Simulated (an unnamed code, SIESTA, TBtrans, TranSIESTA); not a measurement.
# Green-function transport: two Au(100) faces with their outer planes 3.9 Å apart, part 3 of 4

Which level of theory is enough for the transmission of two Au(100) faces with their outer planes 3.9 Å apart? The current runs along the third cell vector; the first and last atoms are layers of the leads.

SIESTA 5.4.2, TranSIESTA 5.4.2, TBtrans 5.4.2 and the unnamed code; PBE, numerical atomic orbitals (DZP), PseudoDojo norm-conserving files converted to PSML; other levels are named step by step (the session's first sound run).

So far, transmission at the Fermi level: step 4 (T(E) at 0 V, case PBE, DZP) 0.253; step 5 (unnamed code, PBE, case plane waves) 0.226. Also open channels of the lead: step 4 0.929.

## Step 7: T(E) at 0 V, case basis DZ

This step: PBE, numerical atomic orbitals (DZ), PseudoDojo norm-conserving files converted to PSML; open system by non-equilibrium Green functions (TBtrans 5.4.2).

The input, TBT.fdf:

```
TS.Voltage 0 eV
%block TBT.k
  18 0 0 0.0
  0 18 0 0.0
  0 0 1 0.0
%endblock TBT.k
%block TBT.Contour.line
  from -1.02 eV to 1.02 eV
  delta 0.04 eV
  method mid-rule
%endblock TBT.Contour.line
TBT.T.Bulk true
TBT.DOS.Gf true
TBT.T.Eig 0
TBT.Elecs.Eta 0.0001 eV
%include DEV.fdf
```

Launch:

```
> OMP_NUM_THREADS=1 mpirun -n 4 tbtrans TBT.fdf > dz.tbt0.out
```

The program printed:

```text
[set-up: chosen lines alone; mixer, timer, moment and ruler lines and repeats of a warning are left out throughout]
                           *  WELCOME TO TBtrans  *
reinit: Reading from file TBT.fdf
reinit: System Label: DEV
tbt: Number of transport k-points = 164
tbt: Electronic temperature (reference)             =  300.0000 K
tbt: No applied bias
tbt:           >> Electrodes <<
tbt: >> Left
tbt:   Chemical shift                               =    0.000000 eV
tbt:   Electronic temperature                       =  300.000000 K
[...]
tbt:   Chemical shift                               =    0.000000 eV
tbt:   Electronic temperature                       =  300.000000 K
tbt:   Electrode self-energy imaginary Eta          =  0.1000E-03 eV
ts:              >> TBtrans contour <<
 Left principal cell is perfect!
 Right principal cell is perfect!
Region (4): [A]-device
  [ 5 -- 8 ]
  [ 1 -- 4 ]
  [ 5 -- 6 ]
  [ 9 -- 12 ]
  [ 7 -- 8 ]
Region (3): [TRI] device region
tbt: Estimated file size of DEV.TBT.nc: 6.230 MB
[...]
Currents (ensure entire Fermi function window):
Left -> Right, V [V] / I [A]:  0.00000     V /  0.00000     A
Left -> Right, V [V] / P [W]:  0.00000     V /  0.00000     W
```

One spin. Table of transmission by energy, zero at the Fermi level:

```csv
energy (eV),transmission
-1.000,0.160
-0.800,0.162
-0.600,0.165
-0.400,0.168
-0.200,0.172
0.000,0.174
0.200,0.177
0.400,0.179
0.600,0.181
0.800,0.182
1.000,0.182
```

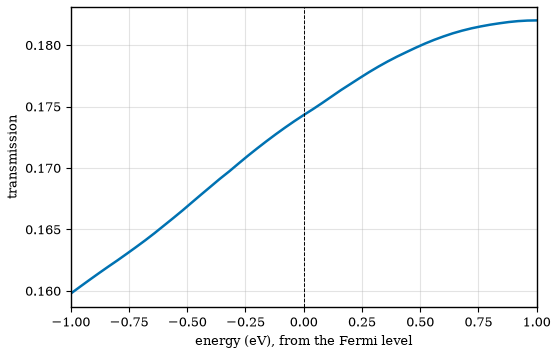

Transmission, plotted against energy.

The conductance is 0.174 G0, 31 % under that of the case PBE, DZP. Per area that is a resistance of 0.00644 Ω µm², or 5.28 fΩ m² once the contact resistance of the lead's 0.9700 channels (thermal mean) is taken off.

## Step 8: The junction at zero bias, case basis SZ

This step: PBE, numerical atomic orbitals (SZ), PseudoDojo norm-conserving files converted to PSML; open system by non-equilibrium Green functions (TranSIESTA 5.4.2).

Changed here: basis SZ. A smaller basis is cheaper as a rule and a larger one more complete; the conductance shows what that is worth. The electrode was run again at this level first.

The input, DEV.fdf:

```
SystemLabel DEV
NumberOfAtoms 12
NumberOfSpecies 1
%block ChemicalSpeciesLabel
  1 79 Au
%endblock ChemicalSpeciesLabel
LatticeConstant 1.0 Ang
%block LatticeVectors
  2.948635 0.000000 0.000000
  0.000000 2.948635 0.000000
  0.000000 0.000000 26.835000
%endblock LatticeVectors
AtomicCoordinatesFormat Ang
%block AtomicCoordinatesAndAtomicSpecies
  0.000000 0.000000 1.042500 1
  1.474318 1.474318 3.127500 1
  0.000000 0.000000 5.212500 1
  1.474318 1.474318 7.297500 1
  0.000000 0.000000 9.382500 1
  1.474318 1.474318 11.467500 1
  0.000000 0.000000 15.367500 1
  1.474318 1.474318 17.452500 1
  0.000000 0.000000 19.537500 1
  1.474318 1.474318 21.622500 1
  0.000000 0.000000 23.707500 1
  1.474318 1.474318 25.792500 1
%endblock AtomicCoordinatesAndAtomicSpecies
XC.Functional GGA
XC.Authors PBE
PAO.BasisSize SZ
PAO.EnergyShift 0.01 Ry
PAO.SplitNorm 0.15
Mesh.Cutoff 300 Ry
ElectronicTemperature 300 K
Spin non-polarized
MaxSCFIterations 200
SCF.MustConverge true
SCF.DM.Tolerance 0.002
SCF.H.Tolerance 0.03 eV
TS.SCF.DM.Tolerance 0.0001
TS.SCF.H.Tolerance 2.205e-04 Ry
SCF.Mixer.Method Pulay
SCF.Mixer.Weight 0.05
SCF.Mixer.History 10
WriteMullikenPop 1
%block kgrid.MonkhorstPack
  10 0 0 0.0
  0 10 0 0.0
  0 0 2 0.0
%endblock kgrid.MonkhorstPack
%block TS.Elecs
  Left
  Right
%endblock TS.Elecs
%block TS.Elec.Left
  HS ELEC.TSHS
  DM-init bulk
  chemical-potential Left
  semi-inf-direction -A3
  electrode-position 1
  bulk true
  Eta 0.0001 eV
  Out-of-core true
  tbt.Out-of-core false
%endblock TS.Elec.Left
%block TS.Elec.Right
  HS ELEC.TSHS
  DM-init bulk
  chemical-potential Right
  semi-inf-direction +A3
  electrode-position end -1
  bulk true
  Eta 0.0001 eV
  Out-of-core true
  tbt.Out-of-core false
%endblock TS.Elec.Right
%block TS.ChemPots
  Left
  Right
%endblock TS.ChemPots
%block TS.ChemPot.Left
  mu V/2
  contour.eq
    begin
      C-Left
      T-Left
    end
%endblock TS.ChemPot.Left
%block TS.Contour.C-Left
  part circle
  from -130.0 eV + V/2 to -10 kT + V/2
  points 40
  method g-legendre
%endblock TS.Contour.C-Left
%block TS.Contour.T-Left
  part tail
  from prev to inf
  points 10
  method g-fermi
%endblock TS.Contour.T-Left
%block TS.ChemPot.Right
  mu -V/2
  contour.eq
    begin
      C-Right
      T-Right
    end
%endblock TS.ChemPot.Right
%block TS.Contour.C-Right
  part circle
  from -130.0 eV - V/2 to -10 kT - V/2
  points 40
  method g-legendre
%endblock TS.Contour.C-Right
%block TS.Contour.T-Right
  part tail
  from prev to inf
  points 10
  method g-fermi
%endblock TS.Contour.T-Right
TS.Elecs.Neglect.Principal true
TS.Contours.Eq.Pole 2.5 eV
%block TS.Contours.nEq
  neq
%endblock TS.Contours.nEq
%block TS.Contour.nEq.neq
  part line
  from -|V|/2 - 5 kT to |V|/2 + 5 kT
  delta 0.02 eV
  method mid-rule
%endblock TS.Contour.nEq.neq
Diag.ParallelOverK true
SaveElectrostaticPotential true
DM.UseSaveDM true
SolutionMethod transiesta
TS.Voltage 0 eV
TS.SCF.dQ.Converge false
TS.Contours.nEq.Eta 0.005 eV
```

Launch:

```
> OMP_NUM_THREADS=1 mpirun -n 4 siesta DEV.fdf > sz.scf0.out
```

The program printed:

```text
[...]
initatomlists: Number of atoms, orbitals, and projectors:     12   120   300
siesta: k-grid: Number of k-points = 116
ts: Voltage                                         =    0.0000 Volts
Attempting to read DM, EDM from TSDE file... Failed...
Attempting to read DM from file... Failed...
InitMesh: MESH = 32 x 32 x 288 = 294912
[...]
iscf     Eharris(eV)        E_KS(eV)     FreeEng(eV)     dDmax    Ef(eV) dHmax(eV)
[...]
ts-scf:    7   -58492.835187   -58492.741912   -58492.741912  0.013769  2.774694  0.172840
[...]
ts-scf:    9   -58492.735683   -58492.733450   -58492.733450  0.000290  2.774694  0.010066
ts-q:    75.890    75.941     0.091    75.941     0.091  0.134E-01
ts-scf:   10   -58492.732279   -58492.732902   -58492.732902  0.000078  2.774694  0.000287
[...]
SCF Convergence by DM+H criterion
max |DM_out - DM_in|         :     0.0000780851
max |H_out - H_in|      (eV) :     0.0002868577
     Q(TS) - Q(dev)          :     0.0134056328
SCF cycle converged after 10 iterations
Total charge                  [Q]  :    228.01341
Excess charge                [dQ]  :  1.34056E-02
siesta:         Total =  -48319.345706
siesta:         Fermi =       2.774694
Job completed
```

The potential energy less E_F, planar mean oscillates, so the rows of the table below give means over windows of 2.14 Å about each position, cut where the curve ends. Its maxima inside the range that stand out by 2 % of the span (Å: eV): 2.0: -5.97, 4.2: -5.89, 6.2: -5.77, 8.3: -5.75, 10.4: -5.35, 13.4: -0.847, 16.4: -5.35, 18.5: -5.75, 20.6: -5.77, 22.6: -5.89, 24.8: -5.97. Its minima: 1.0: -29.5, 3.2: -29.3, 5.2: -29.4, 7.3: -29.2, 9.4: -29.2, 11.5: -28.4, 15.4: -28.4, 17.4: -29.2, 19.6: -29.2, 21.6: -29.4, 23.7: -29.3, 25.8: -29.5.

Electrostatic, planar mean. The potential energy less E_F, planar mean by z; means over each step:

```csv
z (Å),"potential energy less E_F, planar mean (eV)"
1.07,-16.1
3.21,-16.1
5.35,-16.0
7.49,-15.9
9.63,-15.8
11.77,-14.2
13.91,-3.37
16.05,-15.7
18.19,-16.3
20.33,-16.4
22.47,-16.5
24.61,-16.6
```

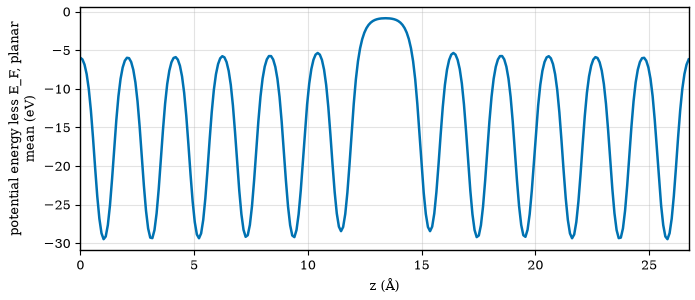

Potential energy less E_F, planar mean against z.

The open region is not held to a fixed charge; it ends 0.013 electron over neutrality, which is small.

## Step 9: T(E) at 0 V, case basis SZ

This step: PBE, numerical atomic orbitals (SZ), PseudoDojo norm-conserving files converted to PSML; open system by non-equilibrium Green functions (TBtrans 5.4.2).

TBT.fdf is that of step 7.

Launch:

```
> OMP_NUM_THREADS=1 mpirun -n 4 tbtrans TBT.fdf > sz.tbt0.out
```

The program printed:

```text
[set-up: chosen lines alone; mixer, timer, moment and ruler lines and repeats of a warning are left out throughout]
                           *  WELCOME TO TBtrans  *
reinit: Reading from file TBT.fdf
reinit: System Label: DEV
tbt: Number of transport k-points = 164
tbt: Electronic temperature (reference)             =  300.0000 K
tbt: No applied bias
tbt:           >> Electrodes <<
tbt: >> Left
tbt:   Chemical shift                               =    0.000000 eV
tbt:   Electronic temperature                       =  300.000000 K
[...]
tbt:   Chemical shift                               =    0.000000 eV
tbt:   Electronic temperature                       =  300.000000 K
tbt:   Electrode self-energy imaginary Eta          =  0.1000E-03 eV
ts:              >> TBtrans contour <<
 Left principal cell is perfect!
 Right principal cell is perfect!
Region (4): [A]-device
  [ 5 -- 8 ]
  [ 1 -- 4 ]
  [ 5 -- 6 ]
  [ 9 -- 12 ]
  [ 7 -- 8 ]
Region (3): [TRI] device region
tbt: Estimated file size of DEV.TBT.nc: 3.932 MB
[...]
Currents (ensure entire Fermi function window):
Left -> Right, V [V] / I [A]:  0.00000     V /  0.00000     A
Left -> Right, V [V] / P [W]:  0.00000     V /  0.00000     W
```

One spin. Table of transmission by energy, zero at the Fermi level:

```csv
energy (eV),transmission
-1.000,0.0362
-0.800,0.0362
-0.600,0.0362
-0.400,0.0362
-0.200,0.0361
0.000,0.0361
0.200,0.0361
0.400,0.0360
0.600,0.0359
0.800,0.0357
1.000,0.0354
```

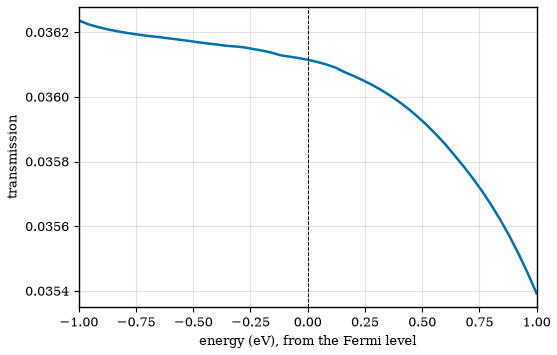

Transmission against energy.

The conductance is 0.0361 G0, 0.14 times that of the case PBE, DZP. Per area that is a resistance of 0.0311 Ω µm².

## Step 10: The junction at zero bias, case energy shift 0.02 Ry

This step: PBE, numerical atomic orbitals (DZP), PseudoDojo norm-conserving files converted to PSML; open system by non-equilibrium Green functions (TranSIESTA 5.4.2).

Changed here: energy shift 0.02 Ry. The energy shift sets how far the orbitals reach: a smaller one gives longer tails, which matter for tunnelling. The electrode was run again at this level first.

DEV.fdf: that of step 8 with these lines changed.

```diff
@@ -29,4 +29,4 @@
 XC.Authors PBE
-PAO.BasisSize SZ
-PAO.EnergyShift 0.01 Ry
+PAO.BasisSize DZP
+PAO.EnergyShift 0.02 Ry
 PAO.SplitNorm 0.15
```

Launch:

```
> OMP_NUM_THREADS=1 mpirun -n 4 siesta DEV.fdf > short.scf0.out
```

The program printed:

```text
[...]
initatomlists: Number of atoms, orbitals, and projectors:     12   228   300
siesta: k-grid: Number of k-points = 116
ts: Voltage                                         =    0.0000 Volts
Attempting to read DM, EDM from TSDE file... Failed...
Attempting to read DM from file... Failed...
InitMesh: MESH = 32 x 32 x 288 = 294912
[...]
iscf     Eharris(eV)        E_KS(eV)     FreeEng(eV)     dDmax    Ef(eV) dHmax(eV)
[...]
ts-scf:    7   -58153.584122   -58153.582319   -58153.582319  0.000942 -1.482484  0.032530
[...]
mix: Pulay -- inversion failed, > SVD [rank/size] 6 / 8
ts-q:    75.304    75.304     0.697    75.304     0.697  0.156E-02
ts-scf:   10   -58153.581672   -58153.581328   -58153.581328  0.000079 -1.482484  0.000592
[...]
SCF Convergence by DM+H criterion
max |DM_out - DM_in|         :     0.0000788082
max |H_out - H_in|      (eV) :     0.0005917107
     Q(TS) - Q(dev)          :     0.0015588412
SCF cycle converged after 10 iterations
Total charge                  [Q]  :    228.00156
Excess charge                [dQ]  :  1.55884E-03
siesta:         Total =  -48362.002638
siesta:         Fermi =      -1.482484
Job completed
```

The potential energy less E_F, planar mean oscillates, so the rows of the table below give means over windows of 2.14 Å about each position, cut where the curve ends. Its maxima inside the range that stand out by 2 % of the span (Å: eV): 2.0: -1.13, 4.2: -1.10, 6.2: -1.08, 8.4: -1.12, 10.4: -0.918, 13.4: 3.51, 16.4: -0.918, 18.4: -1.12, 20.6: -1.08, 22.6: -1.10, 24.8: -1.13. Its minima: 1.0: -25.7, 3.2: -25.7, 5.2: -25.7, 7.3: -25.7, 9.4: -25.7, 11.5: -25.5, 15.4: -25.5, 17.4: -25.7, 19.6: -25.7, 21.6: -25.7, 23.7: -25.7, 25.8: -25.7.

Electrostatic, planar mean. The potential energy less E_F, planar mean by z; means over each step:

```csv
z (Å),"potential energy less E_F, planar mean (eV)"
1.07,-11.8
3.21,-11.8
5.35,-11.8
7.49,-11.8
9.63,-11.8
11.77,-10.7
13.91,0.643
16.05,-12.0
18.19,-12.3
20.33,-12.3
22.47,-12.3
24.61,-12.4
```

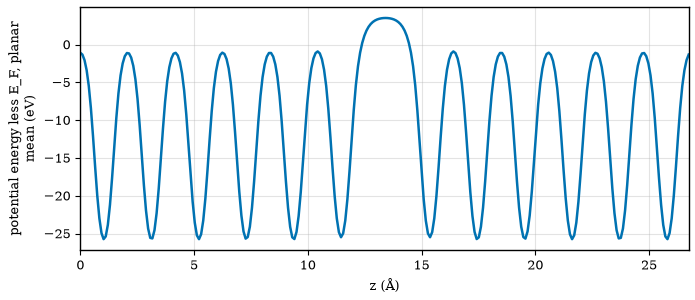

Potential energy less E_F, planar mean against z.

The open region is not held to a fixed charge; it ends 0.0016 electron over neutrality, which is small.

## Step 11: T(E) at 0 V, case energy shift 0.02 Ry

This step: PBE, numerical atomic orbitals (DZP), PseudoDojo norm-conserving files converted to PSML; open system by non-equilibrium Green functions (TBtrans 5.4.2).

TBT.fdf is that of step 9.

Launch:

```
> OMP_NUM_THREADS=1 mpirun -n 4 tbtrans TBT.fdf > short.tbt0.out
```

The program printed:

```text
[set-up: chosen lines alone; mixer, timer, moment and ruler lines and repeats of a warning are left out throughout]
                           *  WELCOME TO TBtrans  *
reinit: Reading from file TBT.fdf
reinit: System Label: DEV
tbt: Number of transport k-points = 164
tbt: Electronic temperature (reference)             =  300.0000 K
tbt: No applied bias
tbt:           >> Electrodes <<
tbt: >> Left
tbt:   Chemical shift                               =    0.000000 eV
tbt:   Electronic temperature                       =  300.000000 K
[...]
tbt:   Chemical shift                               =    0.000000 eV
tbt:   Electronic temperature                       =  300.000000 K
tbt:   Electrode self-energy imaginary Eta          =  0.1000E-03 eV
ts:              >> TBtrans contour <<
 Left principal cell is perfect!
 Right principal cell is perfect!
Region (4): [A]-device
  [ 5 -- 8 ]
  [ 1 -- 4 ]
  [ 5 -- 6 ]
  [ 9 -- 12 ]
  [ 7 -- 8 ]
Region (4): [TRI] device region
tbt: Estimated file size of DEV.TBT.nc: 7.379 MB
[...]
Currents (ensure entire Fermi function window):
Left -> Right, V [V] / I [A]:  0.00000     V /  0.00000     A
Left -> Right, V [V] / P [W]:  0.00000     V /  0.00000     W
```

One spin. Table of transmission by energy, zero at the Fermi level:

```csv
energy (eV),transmission
-1.000,0.198
-0.800,0.198
-0.600,0.207
-0.400,0.216
-0.200,0.225
0.000,0.234
0.200,0.244
0.400,0.255
0.600,0.263
0.800,0.269
1.000,0.279
```

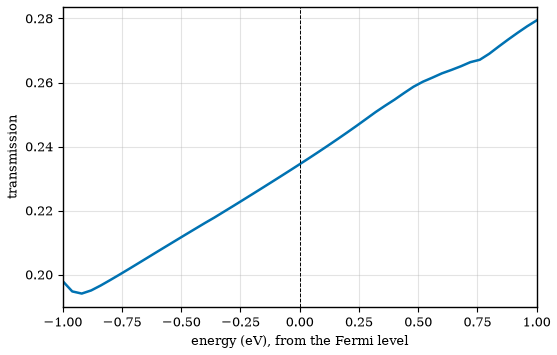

Transmission against energy.

The conductance is 0.235 G0, 7.3 % under that of the case PBE, DZP. The thermopower is negative, since T(E) rises through the Fermi level. Per area that is a resistance of 0.00479 Ω µm², or 3.58 fΩ m² once the contact resistance of the lead's 0.9309 channels (thermal mean) is taken off.

## Step 12: Self-consistent junction, 0 V, case basis TZP

This step: PBE, numerical atomic orbitals (TZP), PseudoDojo norm-conserving files converted to PSML; open system by non-equilibrium Green functions (TranSIESTA 5.4.2).

Changed here: basis TZP. A smaller basis is cheaper as a rule and a larger one more complete; the conductance shows what that is worth. The electrode was run again at this level first.

DEV.fdf: that of step 10 with these lines changed.

```diff
@@ -29,4 +29,4 @@
 XC.Authors PBE
-PAO.BasisSize DZP
-PAO.EnergyShift 0.02 Ry
+PAO.BasisSize TZP
+PAO.EnergyShift 0.01 Ry
 PAO.SplitNorm 0.15
```

Launch:

```
> OMP_NUM_THREADS=1 mpirun -n 4 siesta DEV.fdf > tzp.scf0.out
```

The program printed:

```text
[...]
initatomlists: Number of atoms, orbitals, and projectors:     12   300   300
siesta: k-grid: Number of k-points = 116
ts: Voltage                                         =    0.0000 Volts
Attempting to read DM, EDM from TSDE file... Failed...
Attempting to read DM from file... Failed...
InitMesh: MESH = 32 x 32 x 288 = 294912
[...]
iscf     Eharris(eV)        E_KS(eV)     FreeEng(eV)     dDmax    Ef(eV) dHmax(eV)
[...]
ts-scf:    9   -58151.734739   -58151.598099   -58151.598099  0.003056 -2.262701  0.121773
mix: Pulay -- inversion failed, > SVD [rank/size] 5 / 8
[...]
ts-scf:   11   -58151.495099   -58151.499931   -58151.499931  0.000121 -2.262701  0.002720
ts-q:    75.359    75.362     0.640    75.362     0.640  0.578E-03
ts-scf:   12   -58151.501351   -58151.500638   -58151.500638  0.000027 -2.262701  0.002128
[...]
SCF Convergence by DM+H criterion
max |DM_out - DM_in|         :     0.0000265771
max |H_out - H_in|      (eV) :     0.0021280286
     Q(TS) - Q(dev)          :     0.0005778716
SCF cycle converged after 12 iterations
Total charge                  [Q]  :    228.00058
Excess charge                [dQ]  :  5.77872E-04
siesta:         Total =  -48377.072997
siesta:         Fermi =      -2.262701
Job completed
```

The potential energy less E_F, planar mean oscillates, so the rows of the table below give means over windows of 2.14 Å about each position, cut where the curve ends. Its maxima inside the range that stand out by 2 % of the span (Å: eV): 2.0: -0.961, 4.2: -0.939, 6.2: -0.924, 8.4: -0.972, 10.4: -0.805, 13.4: 4.43, 16.4: -0.805, 18.4: -0.972, 20.6: -0.924, 22.6: -0.939, 24.8: -0.961. Its minima: 1.0: -25.6, 3.2: -25.5, 5.2: -25.6, 7.3: -25.5, 9.4: -25.6, 11.5: -25.4, 15.4: -25.4, 17.4: -25.6, 19.6: -25.5, 21.6: -25.6, 23.7: -25.5, 25.8: -25.6.

Electrostatic, planar mean. The potential energy less E_F, planar mean by z; means over each step:

```csv
z (Å),"potential energy less E_F, planar mean (eV)"
1.07,-11.6
3.21,-11.6
5.35,-11.6
7.49,-11.7
9.63,-11.7
11.77,-10.4
13.91,1.32
16.05,-11.9
18.19,-12.1
20.33,-12.1
22.47,-12.2
24.61,-12.2
```

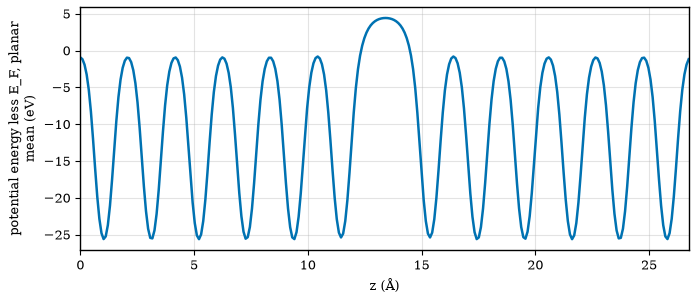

Potential energy less E_F, planar mean against z.

The open region is not held to a fixed charge; it ends 5.8e-4 electron over neutrality, which is small.

## Step 13: Transmission at zero bias, case basis TZP

This step: PBE, numerical atomic orbitals (TZP), PseudoDojo norm-conserving files converted to PSML; open system by non-equilibrium Green functions (TBtrans 5.4.2).

TBT.fdf is that of step 11.

Launch:

```
> OMP_NUM_THREADS=1 mpirun -n 4 tbtrans TBT.fdf > tzp.tbt0.out
```

The program printed:

```text
[set-up: chosen lines alone; mixer, timer, moment and ruler lines and repeats of a warning are left out throughout]
                           *  WELCOME TO TBtrans  *
reinit: Reading from file TBT.fdf
reinit: System Label: DEV
tbt: Number of transport k-points = 164
tbt: Electronic temperature (reference)             =  300.0000 K
tbt: No applied bias
tbt:           >> Electrodes <<
tbt: >> Left
tbt:   Chemical shift                               =    0.000000 eV
tbt:   Electronic temperature                       =  300.000000 K
[...]
tbt:   Chemical shift                               =    0.000000 eV
tbt:   Electronic temperature                       =  300.000000 K
tbt:   Electrode self-energy imaginary Eta          =  0.1000E-03 eV
ts:              >> TBtrans contour <<
 Left principal cell is perfect!
 Right principal cell is perfect!
Region (4): [A]-device
  [ 5 -- 8 ]
  [ 1 -- 4 ]
  [ 5 -- 6 ]
  [ 9 -- 12 ]
  [ 7 -- 8 ]
Region (3): [TRI] device region
tbt: Estimated file size of DEV.TBT.nc: 9.677 MB
[...]
Currents (ensure entire Fermi function window):
Left -> Right, V [V] / I [A]:  0.00000     V /  0.00000     A
Left -> Right, V [V] / P [W]:  0.00000     V /  0.00000     W
```

One spin. The transmission by energy, zero at the Fermi level:

```csv
energy (eV),transmission
-1.000,0.200
-0.800,0.202
-0.600,0.213
-0.400,0.224
-0.200,0.235
0.000,0.247
0.200,0.260
0.400,0.274
0.600,0.285
0.800,0.293
1.000,0.308
```

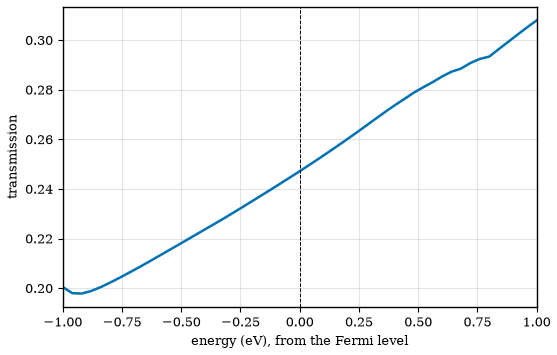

Transmission, plotted against energy.

The conductance is 0.247 G0, 2.3 % under that of the case PBE, DZP. The thermopower is negative, since T(E) rises through the Fermi level. Per area that is a resistance of 0.00454 Ω µm², or 3.34 fΩ m² once the contact resistance of the lead's 0.9365 channels (thermal mean) is taken off.

(Continued in part 4 of 4.)

[Logs are printed without paths, hosts, clocks, repeated set-up lines and the standing remarks that a program may print on its own settings, such as how far it seeks lower states.]

[Hosts, paths, dates, database ids (printed as entryN), source tags and the programs' standing remarks are cut or masked in the printed files.]

[The hand estimate by Mott's formula is printed only where it lies within 25 % of the full integral.]
